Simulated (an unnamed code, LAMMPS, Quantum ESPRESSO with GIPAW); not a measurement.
# NMR parameters of a model of borate glass, B12K6O21, part 2 of 3

LAMMPS, the unnamed code and Quantum ESPRESSO with GIPAW; PBE.

So far: A classical quench; Relaxing the model.

### 2. Relaxing the model (continued)

Level of this step: DFT, PBE, plane waves, PAW, scalar-relativistic, relaxation; PAW set soft_1 (unnamed code).

Step by step (22 of 26):

```
step  energy less that of the first step (eV)  largest force component (eV/Å)  pressure (GPa)  volume (Å³)
   1                                   0.0000                          3.3672           -5.30       543.00
   2                                  -3.2580                          1.9562           -2.69       522.87
   3                                  -5.0433                          0.7902            0.39       502.21
   5                                  -5.8108                          1.2293           -0.20       497.74
   6                                  -6.0629                          0.4338           -0.30       492.87
   7                                  -6.1973                          0.4477           -0.01       484.65
   8                                  -6.2975                          0.2479           -0.06       487.10
   9                                  -6.3494                          0.2412           -0.12       485.82
  11                                  -6.4973                          0.2398           -0.14       482.93
  12                                  -6.5765                          0.1883           -0.01       481.61
  13                                  -6.6289                          0.1402            0.05       480.62
  14                                  -6.6115                          0.3911            0.16       480.11
  15                                  -6.6450                          0.1322           -0.01       480.33
  16                                  -6.6596                          0.1051            0.06       477.58
  18                                  -6.6693                          0.3540           -0.06       477.27
  19                                  -6.6895                          0.1602            0.00       476.62
  20                                  -6.6828                          0.1824            0.09       474.35
  21                                  -6.6895                          0.3194            0.11       476.26
  22                                  -6.6946                          0.0498            0.01       476.57
  24                                  -6.6963                          0.0885           -0.01       476.46
  25                                  -6.6995                          0.0346            0.01       475.73
 26*                                  -6.6456                          0.0347           -0.25       475.73
```

Relaxation steps marked * repeat the geometry before them on a plane-wave basis chosen anew for their cell, so energy and pressure can jump there. Other such steps can lie between the rows shown. Relaxation steps 14, 20, 21, 23 were tried and not accepted.

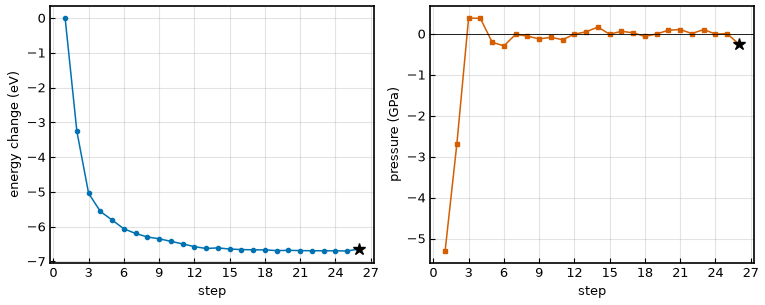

Energy and pressure along the relaxation. Stars mark steps on a basis chosen anew.

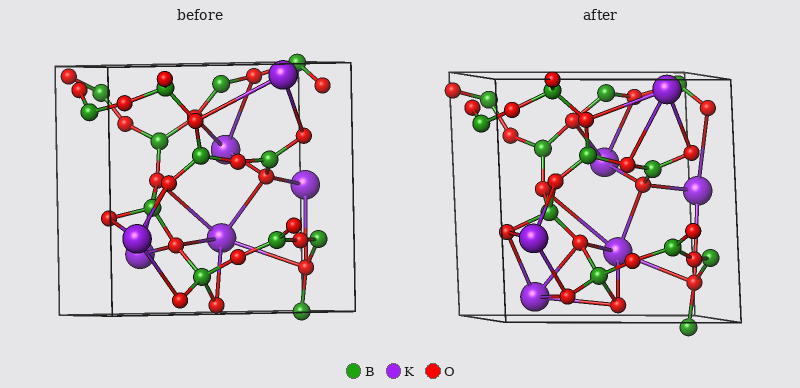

The structure before and after the relaxation, drawn at the same scale.

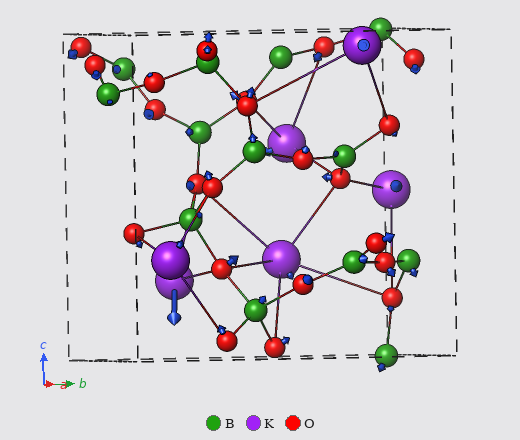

Displacements in the relaxation, scaled, measured against the changing cell; the longest in the cell stands for 1.91 Å. Some periodic images of atoms are drawn too.

```
     cell as run  before  after   change
           a (Å)   8.158  7.550   -7.5 %
           b (Å)   8.158  7.918   -2.9 %
           c (Å)   8.158  7.978   -2.2 %
           α (°)   90.00  92.30   +2.6 %
           β (°)   90.00  93.03   +3.4 %
           γ (°)   90.00  91.26   +1.4 %
volume (Å³/atom)   13.92  12.20  -12.4 %
```

The atoms that moved most (Å, as changes of fractional coordinates times the final cell):

```
atom      dx      dy      dz  length
 K15   1.399  -0.335  -1.258   1.911
 K16  -0.561   0.163   0.001   0.584
 K17   0.563   0.013   0.090   0.571
 O19  -0.066   0.421   0.298   0.520
 O38   0.294   0.382   0.194   0.519
 O31  -0.457  -0.140  -0.164   0.506
 O33  -0.358  -0.230  -0.240   0.488
 O26   0.426   0.074   0.157   0.461
```

Final coordinates:

```cif
data_structure
_symmetry_space_group_name_H-M 'P 1'
_symmetry_Int_Tables_number 1
_cell_length_a 7.5500
_cell_length_b 7.9179
_cell_length_c 7.9778
_cell_angle_alpha 92.302
_cell_angle_beta 93.026
_cell_angle_gamma 91.262
_cell_volume 475.73
loop_
_atom_site_label
_atom_site_type_symbol
_atom_site_fract_x
_atom_site_fract_y
_atom_site_fract_z
_atom_site_occupancy
B1 B 0.54427 0.74147 0.61794 1
B2 B 0.61738 0.47887 0.18068 1
B3 B 0.77821 0.28442 0.94828 1
B4 B 0.77984 0.76600 0.30237 1
B5 B 0.26741 0.33246 0.69362 1
B6 B 0.58518 0.01332 0.80560 1
B7 B 0.37555 0.59029 0.92545 1
B8 B 0.68181 0.44215 0.67843 1
B9 B 0.29550 0.91296 0.96006 1
B10 B 0.48923 0.30525 0.43867 1
B11 B 0.49546 0.97996 0.25140 1
B12 B 0.06538 0.15159 0.88858 1
K13 K 0.22543 0.64045 0.26767 1
K14 K 0.04009 0.63613 0.63116 1
K15 K 0.33362 0.25891 0.08569 1
K16 K 0.82505 0.76179 0.95396 1
K17 K 0.21333 0.99285 0.51930 1
K18 K 0.85225 0.16229 0.34129 1
O19 O 0.49685 0.42886 0.31354 1
O20 O 0.49439 0.57936 0.05639 1
O21 O 0.77737 0.42162 0.82732 1
O22 O 0.64434 0.88133 0.24970 1
O23 O 0.48713 0.12183 0.35656 1
O24 O 0.97215 0.24839 0.99835 1
O25 O 0.66844 0.61062 0.63915 1
O26 O 0.76105 0.59649 0.24632 1
O27 O 0.71742 0.12096 0.86579 1
O28 O 0.68497 0.32885 0.09728 1
O29 O 0.31072 0.31679 0.52879 1
O30 O 0.26927 0.73013 0.90678 1
O31 O 0.13124 0.22413 0.74264 1
O32 O 0.41750 0.01132 0.86598 1
O33 O 0.11480 0.99009 0.92788 1
O34 O 0.33965 0.45148 0.81040 1
O35 O 0.63176 0.30937 0.56969 1
O36 O 0.63213 0.89237 0.68772 1
O37 O 0.34537 0.93647 0.14548 1
O38 O 0.93360 0.82589 0.37483 1
O39 O 0.38297 0.72893 0.54895 1
```

### 3. Electric field gradients

Quadrupolar couplings follow from the ground-state density, with its shape near the nuclei restored by PAW, so they come from a single point.

This step: DFT, PBE, plane waves, PAW, scalar-relativistic, field gradients; PAW set soft_1, on the relaxed atoms.

input.yaml reads:

```yaml
crystal:
  lattice:
    - [7.54667245, -0.08731564, -0.20578891]
    - [-0.08731564, 7.91583331, -0.16083904]
    - [-0.20578891, -0.16083904, 7.97351785]
  atoms:
    - { symbol: B, position: [0.54426681, 0.74146927, 0.61793916] }
    - { symbol: B, position: [0.61738332, 0.47886892, 0.1806828] }
[... 31 atom lines left out ...]
    - { symbol: O, position: [0.33965498, 0.45148433, 0.81039519] }
    - { symbol: O, position: [0.63175836, 0.30936543, 0.56969049] }
    - { symbol: O, position: [0.63213045, 0.89237375, 0.68772043] }
    - { symbol: O, position: [0.34536822, 0.93647212, 0.14547947] }
    - { symbol: O, position: [0.93359998, 0.82589284, 0.3748284] }
    - { symbol: O, position: [0.3829726, 0.72892958, 0.54894675] }
  symmetry: { detect: false }
kpoints:
  mp_grid: { grid: [2, 2, 2] }
scf:
  occupations: { method: fixed }
hamiltonian:
  xc: pbe
  pseudopotentials: { kind: paw, frozen_core: stored, paw: { folder: soft_1 } }
output:
  forces: true
  stress: true
  efg: { quadrupole_moments_barn: { B: 0.04059, K: 0.0603, O: -0.02558 } }
  write_density: true
  write_potential: true
  elf: true
  volumetric_format: npy
```

Command:

```sh
> dft run input.yaml --threads 4 --pin off --max-ram 14336MiB --backend cpu --events-out ev --progress --plain --runs-dir out
```

Numbers of over 12 decimals in the logs are rounded to 6 here.

The program printed:

```text
[... set-up, SCF cycles and energies left out ...]
--- PAW observables at the nuclei: V_zz in 10²¹ V/m², potentials from the cell's mean, atoms counted from 1 ---
  atom   1  B  V_zz =    +2.246065   η = 0.7125   by run symmetry: not_imposed   C_q = +2.2044 MHz
            electrostatic potential = -320.996969 V   contact ρ = none
  atom   2  B  V_zz =    +0.953285   η = 0.4770   by run symmetry: not_imposed   C_q = +0.9356 MHz
            electrostatic potential = -319.398239 V   contact ρ = none
  atom   3  B  V_zz =    -0.516947   η = 0.5172   by run symmetry: not_imposed   C_q = -0.5074 MHz
            electrostatic potential = -319.599132 V   contact ρ = none
  atom   4  B  V_zz =    +2.164502   η = 0.9145   by run symmetry: not_imposed   C_q = +2.1244 MHz
            electrostatic potential = -320.677689 V   contact ρ = none
  atom   5  B  V_zz =    +2.182664   η = 0.4360   by run symmetry: not_imposed   C_q = +2.1422 MHz
            electrostatic potential = -319.115915 V   contact ρ = none
  atom   6  B  V_zz =    +2.300665   η = 0.2432   by run symmetry: not_imposed   C_q = +2.2580 MHz
            electrostatic potential = -320.408601 V   contact ρ = none
  atom   7  B  V_zz =    +2.027195   η = 0.5743   by run symmetry: not_imposed   C_q = +1.9896 MHz
            electrostatic potential = -319.522276 V   contact ρ = none
  atom   8  B  V_zz =    +2.494116   η = 0.2169   by run symmetry: not_imposed   C_q = +2.4479 MHz
            electrostatic potential = -320.406328 V   contact ρ = none
  atom   9  B  V_zz =    -0.186553   η = 0.2281   by run symmetry: not_imposed   C_q = -0.1831 MHz
            electrostatic potential = -318.748439 V   contact ρ = none
  atom  10  B  V_zz =    -1.019380   η = 0.8007   by run symmetry: not_imposed   C_q = -1.0005 MHz
            electrostatic potential = -318.970564 V   contact ρ = none
  atom  11  B  V_zz =    +2.252308   η = 0.0918   by run symmetry: not_imposed   C_q = +2.2106 MHz
            electrostatic potential = -319.613537 V   contact ρ = none
  atom  12  B  V_zz =    +2.877448   η = 0.4187   by run symmetry: not_imposed   C_q = +2.8241 MHz
            electrostatic potential = -319.662476 V   contact ρ = none
  atom  13  K  V_zz =    -2.667353   η = 0.7451   by run symmetry: not_imposed   C_q = -3.8891 MHz
            electrostatic potential = -2064.393874 V   contact ρ = none
  atom  14  K  V_zz =    +3.907571   η = 0.9104   by run symmetry: not_imposed   C_q = +5.6974 MHz
            electrostatic potential = -2063.660820 V   contact ρ = none
  atom  15  K  V_zz =    +2.116063   η = 0.9050   by run symmetry: not_imposed   C_q = +3.0853 MHz
            electrostatic potential = -2064.785570 V   contact ρ = none
  atom  16  K  V_zz =    +2.421072   η = 0.8635   by run symmetry: not_imposed   C_q = +3.5300 MHz
            electrostatic potential = -2064.069877 V   contact ρ = none
  atom  17  K  V_zz =    -2.746167   η = 0.9149   by run symmetry: not_imposed   C_q = -4.0040 MHz
            electrostatic potential = -2064.793125 V   contact ρ = none
  atom  18  K  V_zz =    +1.979069   η = 0.9459   by run symmetry: not_imposed   C_q = +2.8856 MHz
            electrostatic potential = -2064.334028 V   contact ρ = none
  atom  19  O  V_zz =   +12.548561   η = 0.4039   by run symmetry: not_imposed   C_q = -7.7616 MHz
            electrostatic potential = -620.017696 V   contact ρ = none
  atom  20  O  V_zz =   +11.000867   η = 0.7998   by run symmetry: not_imposed   C_q = -6.8043 MHz
            electrostatic potential = -619.323341 V   contact ρ = none
  atom  21  O  V_zz =    +9.575558   η = 0.6032   by run symmetry: not_imposed   C_q = -5.9227 MHz
            electrostatic potential = -619.532625 V   contact ρ = none
  atom  22  O  V_zz =   +12.515145   η = 0.9081   by run symmetry: not_imposed   C_q = -7.7409 MHz
            electrostatic potential = -619.054293 V   contact ρ = none
  atom  23  O  V_zz =   +12.522475   η = 0.6287   by run symmetry: not_imposed   C_q = -7.7454 MHz
            electrostatic potential = -619.361706 V   contact ρ = none
  atom  24  O  V_zz =   -10.418720   η = 0.8002   by run symmetry: not_imposed   C_q = +6.4442 MHz
            electrostatic potential = -619.577184 V   contact ρ = none
  atom  25  O  V_zz =   +10.716609   η = 0.8685   by run symmetry: not_imposed   C_q = -6.6285 MHz
[...]
atom  26  O  V_zz =   +10.436179   η = 0.2325   by run symmetry: not_imposed   C_q = -6.4550 MHz
[...]
atom  27  O  V_zz =   +11.120801   η = 0.5312   by run symmetry: not_imposed   C_q = -6.8785 MHz
[...]
atom  28  O  V_zz =   +11.989379   η = 0.2398   by run symmetry: not_imposed   C_q = -7.4157 MHz
[...]
atom  29  O  V_zz =   +10.780467   η = 0.7844   by run symmetry: not_imposed   C_q = -6.6680 MHz
[...]
atom  30  O  V_zz =   +10.439167   η = 0.5616   by run symmetry: not_imposed   C_q = -6.4569 MHz
[...]
atom  31  O  V_zz =   +11.370779   η = 0.6584   by run symmetry: not_imposed   C_q = -7.0331 MHz
[...]
atom  32  O  V_zz =   +11.725978   η = 0.6261   by run symmetry: not_imposed   C_q = -7.2528 MHz
            electrostatic potential = -619.300480 V   contact ρ = none
  atom  33  O  V_zz =   +10.665442   η = 0.8999   by run symmetry: not_imposed   C_q = -6.5968 MHz
            electrostatic potential = -619.098094 V   contact ρ = none
  atom  34  O  V_zz =   +12.291284   η = 0.2044   by run symmetry: not_imposed   C_q = -7.6024 MHz
            electrostatic potential = -618.173482 V   contact ρ = none
  atom  35  O  V_zz =    +9.818906   η = 0.5924   by run symmetry: not_imposed   C_q = -6.0732 MHz
            electrostatic potential = -619.434304 V   contact ρ = none
  atom  36  O  V_zz =    +9.550916   η = 0.5155   by run symmetry: not_imposed   C_q = -5.9074 MHz
            electrostatic potential = -619.412479 V   contact ρ = none
  atom  37  O  V_zz =   +11.845048   η = 0.6800   by run symmetry: not_imposed   C_q = -7.3264 MHz
            electrostatic potential = -619.278245 V   contact ρ = none
  atom  38  O  V_zz =    -7.013021   η = 0.2883   by run symmetry: not_imposed   C_q = +4.3377 MHz
            electrostatic potential = -620.720220 V   contact ρ = none
  atom  39  O  V_zz =    -7.805566   η = 0.2346   by run symmetry: not_imposed   C_q = +4.8279 MHz
            electrostatic potential = -621.073296 V   contact ρ = none
--- Band table (eV; the first three rows and the last of 8) ---
[...]
```

It took 23 s on 4 threads of Arm Neoverse V1, shared host; peak memory 1.7 GiB.

The largest coupling is 7.8 MHz, on O19 (bridging B-O-B).

### 4. Ground state in pw.x

gipaw.x reads the ground state of pw.x, so the SCF is repeated there with files that carry the core reconstruction and a tight threshold. One k-point at (¼, ¼, ¼) stands for the zone, which converges faster than Γ at the same cost.

A patched development version of Quantum ESPRESSO. The PAW files were made with ld1.x from the pslibrary 1.0.0 recipes, with GIPAW reconstruction switched on.

scf.in reads:

```
&control
  calculation = 'scf'
  prefix = 'x'
  outdir = './tmp/'
  pseudo_dir = './'
/
&system
  ibrav = 0
  nat = 39
  ntyp = 3
  ecutwfc = 50
  ecutrho = 330
  nbnd = 108
  nosym = .true.
/
&electrons
  conv_thr = 1.0d-09
  mixing_beta = 0.7
  electron_maxstep = 100
/
ATOMIC_SPECIES
  B 10.810 B.pbe-n-kjpaw_psl.1.0.0-gipaw.UPF
  K 39.098 K.pbe-spn-kjpaw_psl.1.0.0-gipaw.UPF
  O 15.999 O.pbe-n-kjpaw_psl.1.0.0-gipaw.UPF
CELL_PARAMETERS angstrom
  7.54667245 -0.08731564 -0.20578891
  -0.08731564 7.91583331 -0.16083904
  -0.20578891 -0.16083904 7.97351785
ATOMIC_POSITIONS crystal
  B 0.54426681 0.74146927 0.61793916
  B 0.61738332 0.47886892 0.18068280
  B 0.77820691 0.28441620 0.94828412
  B 0.77984289 0.76599952 0.30237417
  B 0.26740847 0.33246184 0.69362291
  B 0.58518044 0.01332171 0.80560262
  B 0.37554991 0.59028671 0.92545259
  B 0.68181063 0.44214935 0.67843344
  B 0.29549616 0.91295980 0.96005797
  B 0.48923416 0.30525135 0.43866848
  B 0.49545549 0.97996267 0.25139680
  B 0.06538057 0.15158819 0.88858282
  K 0.22542974 0.64044921 0.26767438
  K 0.04009490 0.63613243 0.63115716
  K 0.33361528 0.25890518 0.08568624
  K 0.82505287 0.76178781 0.95396377
  K 0.21333075 0.99284638 0.51929614
  K 0.85225446 0.16228844 0.34128657
  O 0.49685430 0.42885974 0.31354264
  O 0.49438879 0.57936257 0.05638820
  O 0.77736797 0.42161625 0.82732163
  O 0.64434038 0.88132960 0.24970384
  O 0.48712656 0.12182697 0.35656158
  O 0.97215437 0.24838875 0.99835478
  O 0.66844178 0.61062454 0.63914542
  O 0.76104755 0.59648873 0.24631525
  O 0.71742423 0.12096077 0.86579235
  O 0.68497462 0.32885176 0.09727865
  O 0.31072473 0.31678824 0.52878933
  O 0.26927045 0.73012569 0.90678044
  O 0.13124041 0.22413471 0.74264218
  O 0.41750462 0.01131774 0.86597560
  O 0.11480290 -0.00990609 0.92788328
  O 0.33965498 0.45148433 0.81039519
  O 0.63175836 0.30936543 0.56969049
  O 0.63213045 0.89237375 0.68772043
  O 0.34536822 0.93647212 0.14547947
  O 0.93359998 0.82589284 0.37482840
  O 0.38297260 0.72892958 0.54894675
K_POINTS crystal
  1
  0.25 0.25 0.25 1
```

Command:

```sh
> mpirun -np 4 pw.x -in scf.in > scf.out
```

The program printed:

```text
bravais-lattice index     =            0
     lattice parameter (alat)  =      14.2674  a.u.
     unit-cell volume          =    3210.3621 (a.u.)^3
     number of atoms/cell      =           39
     number of atomic types    =            3
     number of electrons       =       216.00
     number of Kohn-Sham states=          108
     kinetic-energy cutoff     =      50.0000  Ry
     charge density cutoff     =     330.0000  Ry
     scf convergence threshold =      1.0E-09
     mixing beta               =       0.7000
     number of iterations used =            8  plain     mixing
     Exchange-correlation= SLA-PW-PBX-PBC
                           (   1   4   3   4   0   0   0)
[...]
B                 3.00    10.81000     B ( 1.00)
     K                 9.00    39.09800     K ( 1.00)
     O                 6.00    15.99900     O ( 1.00)

     No symmetry found
[...]
number of k points=     1
[...]
Dense  grid:   325035 G-vectors     FFT dimensions: (  90,  90,  90)

     Smooth grid:   153287 G-vectors     FFT dimensions: (  72,  72,  72)

     Check: negative core charge=   -0.000004

     Initial potential from superposition of free atoms

     starting charge     215.8836, renormalised to     216.0000
     Starting wfcs are  180 randomized atomic wfcs

     Self-consistent Calculation

     iteration #  1     ecut=    50.00 Ry     beta= 0.70
     Davidson diagonalization with overlap
     ethr =  1.00E-02,  avg # of iterations =  2.0

     total energy              =   -1689.50146857 Ry
     estimated scf accuracy    <       7.58519755 Ry

     iteration #  2     ecut=    50.00 Ry     beta= 0.70
     Davidson diagonalization with overlap
     ethr =  3.51E-03,  avg # of iterations =  6.0

     total energy              =   -1692.93136880 Ry
     estimated scf accuracy    <       5.24773110 Ry

     iteration #  3     ecut=    50.00 Ry     beta= 0.70
     Davidson diagonalization with overlap
     ethr =  2.43E-03,  avg # of iterations =  2.0

     total energy              =   -1692.78413901 Ry
     estimated scf accuracy    <       1.03665771 Ry

     iteration #  4     ecut=    50.00 Ry     beta= 0.70
     Davidson diagonalization with overlap
     ethr =  4.80E-04,  avg # of iterations =  6.0

     negative rho (up, down):  5.364E-07 0.000E+00

     total energy              =   -1693.68464044 Ry
     estimated scf accuracy    <       1.09461448 Ry

     iteration #  5     ecut=    50.00 Ry     beta= 0.70
     Davidson diagonalization with overlap
     ethr =  4.80E-04,  avg # of iterations =  2.0

     negative rho (up, down):  7.310E-04 0.000E+00

     total energy              =   -1693.57782770 Ry
     estimated scf accuracy    <       0.23770389 Ry

     iteration #  6     ecut=    50.00 Ry     beta= 0.70
     Davidson diagonalization with overlap
     ethr =  1.10E-04,  avg # of iterations = 14.0

     negative rho (up, down):  1.635E-04 0.000E+00

     total energy              =   -1693.80715042 Ry
     estimated scf accuracy    <       0.96898137 Ry

[...]
negative rho (up, down):  1.283E-04 0.000E+00

[...]
negative rho (up, down):  3.451E-05 0.000E+00

[...]
negative rho (up, down):  9.597E-06 0.000E+00

[...]
total energy              =   -1693.84404798 Ry
[...]
iteration # 29     ecut=    50.00 Ry     beta= 0.70
     Davidson diagonalization with overlap
     ethr =  1.33E-12,  avg # of iterations =  8.0

     negative rho (up, down):  7.841E-05 0.000E+00

     total energy              =   -1693.84404798 Ry
     estimated scf accuracy    <          5.3E-09 Ry

     iteration # 30     ecut=    50.00 Ry     beta= 0.70
     Davidson diagonalization with overlap
     ethr =  1.33E-12,  avg # of iterations =  2.0

     negative rho (up, down):  7.837E-05 0.000E+00

     total energy              =   -1693.84404798 Ry
     estimated scf accuracy    <          3.0E-09 Ry

     iteration # 31     ecut=    50.00 Ry     beta= 0.70
     Davidson diagonalization with overlap
     ethr =  1.33E-12,  avg # of iterations =  7.0

     negative rho (up, down):  7.838E-05 0.000E+00

     End of self-consistent calculation
     [one-electron energies left out]

!    total energy              =   -1693.84404798 Ry
     total all-electron energy =    -10985.933063 Ry
     estimated scf accuracy    <          2.8E-10 Ry

     The total energy is the sum of the following terms:
     one-electron contribution =    -516.13563502 Ry
     hartree contribution      =     373.98056700 Ry
     xc contribution           =    -262.03984865 Ry
     ewald contribution        =    -693.52793222 Ry
     one-center paw contrib.   =    -596.12119909 Ry

     convergence has been achieved in  31 iterations
[...]
JOB DONE.
```

(Continued in part 3 of 3.)

[Banner, clock, file and message-heading lines were taken out of the pw.x and gipaw.x logs.]

[Logs are printed without paths, hosts, clocks, repeated set-up lines and the standing remarks that a program may print on its own settings, such as how far it seeks lower states.]

[Hosts, paths, dates, database ids (printed as entryN), source tags and the programs' standing remarks are cut or masked in the printed files.]

[Where a shifted k mesh is named, it is that of the shielding runs; field gradients and relaxations by the unnamed code can have run on the unshifted mesh.]

[This study's Quantum ESPRESSO runs used a patched development version (8.0dev).]
